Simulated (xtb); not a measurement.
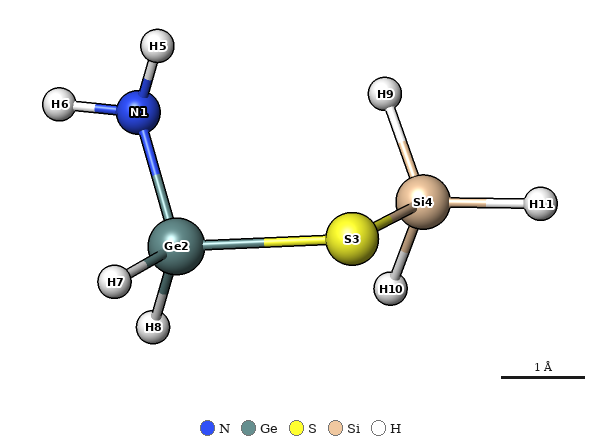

The structure (ball-and-stick view, seen at a tilt; atoms are numbered from 1 in the order of the input). Sticks mark near contacts.

GeSiNH7S: calculation of the molecule and its ions (part 1 of 2)

System: GeSiNH7S, SMILES [NH2][GeH2][S][SiH3].
Method: GFN1-xTB (xtb 6.7.1).

The run did not end well. The geometry was optimised with GFN2-xTB.

## Output
```
* xtb version 6.7.1
   ID    Z sym.   atoms
    1    7 N      1
    2   32 Ge     2
    3   16 S      3
    4   14 Si     4
    5    1 H      5-11

           -------------------------------------------------
          |                Calculation Setup                |
           -------------------------------------------------

          program call               : xtb --vipea --acc 0.001 --gfn 2 -c 0 -P 1 -- geom.xyz
          coordinate file            : geom.xyz
          omp threads                :                     1

           -------------------------------------------------
          |                 G F N 1 - x T B                 |
           -------------------------------------------------

      * Hamiltonian:
        H0-scaling (s, p, d)           1.850000    2.250000    2.000000
        zeta-weighting                 0.000000
      * Dispersion:
        s8                             2.400000
        a1                             0.630000
        a2                             5.000000
        s9                             0.000000
      * Repulsion:
        kExp                           1.500000
        rExp                           1.000000
      * Coulomb:
        alpha                          2.000000
        third order                    atomic
        anisotropic                    false
      * Halogen bond correction:
        rad-scale                      1.300000
        damping                        0.440000

          ...................................................
          :                      SETUP                      :
          :.................................................:
          :  # basis functions                  48          :
          :  # atomic orbitals                  45          :
          :  # shells                           25          :
          :  # electrons                        26          :
          :  # halogen bonds                     0          :
          :  max. iterations                   250          :
          :  Hamiltonian                  GFN1-xTB          :
          :  restarted?                      false          :
          :  GBSA solvation                  false          :
          :  PC potential                    false          :
          :  electronic temp.          300.0000000     K    :
          :  accuracy                    0.0010000          :
          :  -> integral cutoff          0.5500000E+02      :
          :  -> integral neglect         0.1000000E-10      :
          :  -> SCF convergence          0.1000000E-08 Eh   :
          :  -> wf. convergence          0.2000000E-07 e    :
          :  Broyden damping             0.4000000          :
          :  net charge                          0          :
          :  unpaired electrons                  0          :
          ...................................................

 iter      E             dE          RMSdq      gap      omega  full diag
   1    -14.3454404 -0.143454E+02  0.514E+00    4.94       0.0  T
   2    -14.3722695 -0.268292E-01  0.300E+00    5.43       1.0  T
   3    -14.2674121  0.104857E+00  0.202E+00    5.24       1.0  T
   4    -14.3876652 -0.120253E+00  0.465E-01    5.62       1.0  T
   5    -14.3886808 -0.101564E-02  0.257E-01    5.58       1.0  T
   6    -14.3899847 -0.130390E-02  0.236E-02    5.58       1.3  T
   7    -14.3899835  0.125357E-05  0.178E-02    5.58       1.7  T
   8    -14.3899881 -0.463536E-05  0.106E-02    5.58       2.8  T
   9    -14.3899903 -0.217046E-05  0.137E-03    5.58      22.0  T
  10    -14.3899903 -0.421569E-07  0.472E-04    5.58      63.9  T
  11    -14.3899903 -0.438508E-08  0.111E-04    5.58     271.1  T
  12    -14.3899903 -0.264714E-09  0.259E-05    5.58    1166.2  T
  13    -14.3899903 -0.136176E-10  0.178E-06    5.58   16937.7  T
  14    -14.3899903 -0.692779E-13  0.510E-07    5.58   59168.6  T
  15    -14.3899903 -0.177636E-14  0.162E-07    5.58  100000.0  T
  16    -14.3899903 -0.355271E-14  0.188E-08    5.58  100000.0  T

   *** convergence criteria satisfied after 16 iterations ***

         #    Occupation            Energy/Eh            Energy/eV
      -------------------------------------------------------------
         1        2.0000           -0.8496409             -23.1199
       ...           ...                  ...                  ...
         7        2.0000           -0.4757033             -12.9445
         8        2.0000           -0.4741580             -12.9025
         9        2.0000           -0.4635887             -12.6149
        10        2.0000           -0.4515042             -12.2861
        11        2.0000           -0.4421057             -12.0303
        12        2.0000           -0.4275986             -11.6356
        13        2.0000           -0.4117252             -11.2036 (HOMO)
        14                         -0.2065816              -5.6214 (LUMO)
        15                         -0.2022131              -5.5025
        16                         -0.1776572              -4.8343
        17                         -0.1719243              -4.6783
        18                         -0.1601590              -4.3581
       ...                                ...                  ...
        45                          1.4560468              39.6211
      -------------------------------------------------------------
                  HL-Gap            0.2051437 Eh            5.5822 eV
             Fermi-level           -0.3091534 Eh           -8.4125 eV

 SCC (total)                   0 d,  0 h,  0 min,  0.008 sec
 SCC setup                      ...        0 min,  0.000 sec (  0.646%)
 Dispersion                     ...        0 min,  0.000 sec (  0.344%)
 classical contributions        ...        0 min,  0.000 sec (  0.178%)
 integral evaluation            ...        0 min,  0.002 sec ( 22.321%)
 iterations                     ...        0 min,  0.003 sec ( 37.285%)
 molecular gradient             ...        0 min,  0.003 sec ( 38.369%)
 printout                       ...        0 min,  0.000 sec (  0.761%)

         :::::::::::::::::::::::::::::::::::::::::::::::::::::
         ::                     SUMMARY                     ::
         :::::::::::::::::::::::::::::::::::::::::::::::::::::
         :: total energy             -14.292193395393 Eh    ::
         :: gradient norm              0.038793212699 Eh/a0 ::
         :: HOMO-LUMO gap              5.582243277416 eV    ::
         ::.................................................::
         :: SCC energy               -14.389990317110 Eh    ::
         :: -> electrostatic           0.035218895787 Eh    ::
         :: repulsion energy           0.102238991306 Eh    ::
         :: dispersion energy         -0.004442069590 Eh    ::
         :: halogen bond corr.         0.000000000000 Eh    ::
         :: add. restraining           0.000000000000 Eh    ::
         :: total charge              -0.000000000000 e     ::
         :::::::::::::::::::::::::::::::::::::::::::::::::::::

           -------------------------------------------------
          |        vertical delta SCC IP calculation        |
           -------------------------------------------------

 iter      E             dE          RMSdq      gap      omega  full diag
   1    -13.7926230 -0.137926E+02  0.227E+00    5.58       0.0  T
   2    -13.7061716  0.864514E-01  0.293E+00    5.29       1.0  T
   3    -13.8548100 -0.148638E+00  0.127E+00    6.21       1.0  T
   4    -13.8517121  0.309786E-02  0.103E+00    5.94       1.0  T
   5    -13.8130739  0.386382E-01  0.166E+00    5.71       1.0  T
   6    -13.8564180 -0.433441E-01  0.887E-01    6.02       1.0  T
   7    -13.8697612 -0.133431E-01  0.188E-01    6.03       1.0  T
   8    -13.8612342  0.852697E-02  0.610E-01    5.97       1.0  T
   9    -13.8689261 -0.769189E-02  0.259E-01    5.99       1.0  T
  10    -13.8686731  0.252994E-03  0.289E-01    5.98       1.0  T
  11    -13.8703537 -0.168063E-02  0.806E-02    5.99       1.0  T
  12    -13.8704388 -0.851199E-04  0.498E-02    5.99       1.0  T
  13    -13.8704492 -0.104049E-04  0.421E-02    5.99       1.0  T
  14    -13.8704860 -0.367852E-04  0.114E-02    5.99       2.7  T
  15    -13.8704885 -0.249793E-05  0.406E-03    5.99       7.4  T
  16    -13.8704889 -0.357194E-06  0.835E-04    5.99      36.1  T
  17    -13.8704889 -0.149660E-07  0.222E-04    5.99     135.7  T
  18    -13.8704889 -0.885480E-09  0.104E-04    5.99     290.7  T
  19    -13.8704889 -0.234435E-09  0.174E-05    5.99    1729.3  T
  20    -13.8704889 -0.693312E-11  0.289E-06    5.99   10421.7  T
  21    -13.8704889 -0.117240E-12  0.152E-06    5.99   19798.1  T
  22    -13.8704889 -0.461853E-13  0.451E-07    5.99   66881.6  T
  23    -13.8704889  0.888178E-14  0.594E-08    5.99  100000.0  T
  24    -13.8704889 -0.550671E-13  0.959E-09    5.99  100000.0  T
     SCC iter.                  ...        0 min,  0.004 sec
     gradient                   ...        0 min,  0.003 sec
------------------------------------------------------------------------
empirical IP shift (eV):    4.8455
delta SCC IP (eV):    9.2908
------------------------------------------------------------------------
           -------------------------------------------------
          |        vertical delta SCC EA calculation        |
           -------------------------------------------------

 iter      E             dE          RMSdq      gap      omega  full diag
   1    -14.3574131 -0.143574E+02  0.242E+00    0.32       0.0  T
   2    -14.1937781  0.163635E+00  0.349E+00    0.75       1.0  T
   3    -14.4687757 -0.274998E+00  0.210E+00    0.27       1.0  T
   4    -14.4591981  0.957763E-02  0.185E+00    0.33       1.0  T
   5    -14.5011164 -0.419184E-01  0.651E-01    0.16       1.0  T
   6    -14.5022548 -0.113838E-02  0.569E-01    0.18       1.0  T
   7    -14.5024841 -0.229312E-03  0.535E-01    0.19       1.0  T
   8    -14.5075730 -0.508891E-02  0.482E-01    0.41       1.0  T
   9    -14.5042138  0.335922E-02  0.445E-01    0.28       1.0  T
  10   -144.3038459 -0.129800E+03  0.387E+01    0.45       1.0  T
  11   -143.9740203  0.329826E+00  0.387E+01    0.45       1.0  T
  12    -15.6702938  0.128304E+03  0.109E+01    0.12       1.0  T
  13   -171.6690498 -0.155999E+03  0.414E+01    0.43       1.0  T
  14    -15.1010502  0.156568E+03  0.929E+00    0.29       1.0  T
  15   -167.0421888 -0.151941E+03  0.410E+01    0.43       1.0  T
  16    -37.7287597  0.129313E+03  0.232E+01    0.38       1.0  T
  17    -15.8482075  0.218806E+02  0.113E+01    0.07       1.0  T
  18    -64.1341314 -0.482859E+02  0.286E+01    0.40       1.0  T
  19    -14.5632954  0.495708E+02  0.588E+00    0.58       1.0  T
  20   -187.9891881 -0.173426E+03  0.432E+01    0.45       1.0  T
  21    -77.5992288  0.110390E+03  0.310E+01    0.49       1.0  T
  22   -120.8073335 -0.432081E+02  0.364E+01    0.51       1.0  T
  23   -103.7435050  0.170638E+02  0.344E+01    0.54       1.0  T
  24   -162.9225275 -0.591790E+02  0.407E+01    0.49       1.0  T
  25   -184.6822946 -0.217598E+02  0.429E+01    0.47       1.0  T
  26   -202.6619211 -0.179796E+02  0.451E+01    0.44       1.0  T
  27   -206.2338342 -0.357191E+01  0.456E+01    0.45       1.0  T
  28   -161.8240361  0.444098E+02  0.412E+01    0.52       1.0  T
  29    -45.3375586  0.116486E+03  0.274E+01    0.75       1.0  T
  30   -116.2990794 -0.709615E+02  0.372E+01    0.65       1.0  T
  31    -78.3997489  0.378993E+02  0.331E+01    0.70       1.0  T
  32    -56.0249458  0.223748E+02  0.297E+01    0.74       1.0  T
  33    -83.3695274 -0.273446E+02  0.336E+01    0.69       1.0  T
  34    -56.0587060  0.273108E+02  0.295E+01    0.72       1.0  T
  35    -45.9651054  0.100936E+02  0.273E+01    0.70       1.0  T
  36    -43.2232430  0.274186E+01  0.266E+01    0.67       1.0  T
  37    -40.2801900  0.294305E+01  0.259E+01    0.66       1.0  T
  38    -91.8523576 -0.515722E+02  0.346E+01    0.64       1.0  T
  39   -126.1166054 -0.342642E+02  0.383E+01    0.60       1.0  T
  40   -118.8772334  0.723937E+01  0.377E+01    0.63       1.0  T
  41   -106.5075147  0.123697E+02  0.367E+01    0.62       1.0  T
  42   -100.1895682  0.631795E+01  0.358E+01    0.64       1.0  T
  43    -89.2753954  0.109142E+02  0.338E+01    0.69       1.0  T
  44    -82.5010775  0.677432E+01  0.318E+01    0.75       1.0  T
  45   -104.2771271 -0.217760E+02  0.346E+01    0.83       1.0  T
  46    -16.9905897  0.872865E+02  0.136E+01    0.30       1.0  T
  47   -173.4879871 -0.156497E+03  0.425E+01    0.69       1.0  T
  48    -14.2882948  0.159200E+03  0.369E+00    0.36       1.0  T
  49    -12.8960567  0.139224E+01  0.120E+01    0.78       1.0  T
  50    -14.4618840 -0.156583E+01  0.122E+01    0.36       1.0  T
  51    -13.5198119  0.942072E+00  0.556E+00    0.37       1.0  T
  52    -15.3379706 -0.181816E+01  0.119E+01    0.85       1.0  T
  53    -95.7386735 -0.804007E+02  0.343E+01    0.56       1.0  T
  54    -13.9402957  0.817984E+02  0.415E+00    0.41       1.0  T
  55    -14.7310622 -0.790767E+00  0.336E+00    1.13       1.0  T
  56    -70.0859925 -0.553549E+02  0.248E+01    0.67       1.0  T
  57   -225.8574955 -0.155772E+03  0.331E+01    0.77       1.0  T
  58   -225.3400436  0.517452E+00  0.332E+01    0.77       1.0  T
  59   -224.5808312  0.759212E+00  0.337E+01    0.75       1.0  T
  60   -224.6120177 -0.311865E-01  0.339E+01    0.70       1.0  T
  61   -201.6158040  0.229962E+02  0.347E+01    0.40       1.0  T
  62    -19.8312067  0.181785E+03  0.108E+01    0.21       1.0  T
  63   -189.4808960 -0.169650E+03  0.333E+01    0.53       1.0  T
  64   -117.1784028  0.723025E+02  0.281E+01    0.29       1.0  T
```

The xtb run behind this (11 atoms in its input) lasted 0.17 s of wall time on one thread of AMD EPYC 9R45 (Zen 5). The command was `xtb --vipea --acc 0.001 --gfn 2 -c 0 -P 1 -- geom.xyz > run.log`. The host was shared with other jobs, which can slow a run.
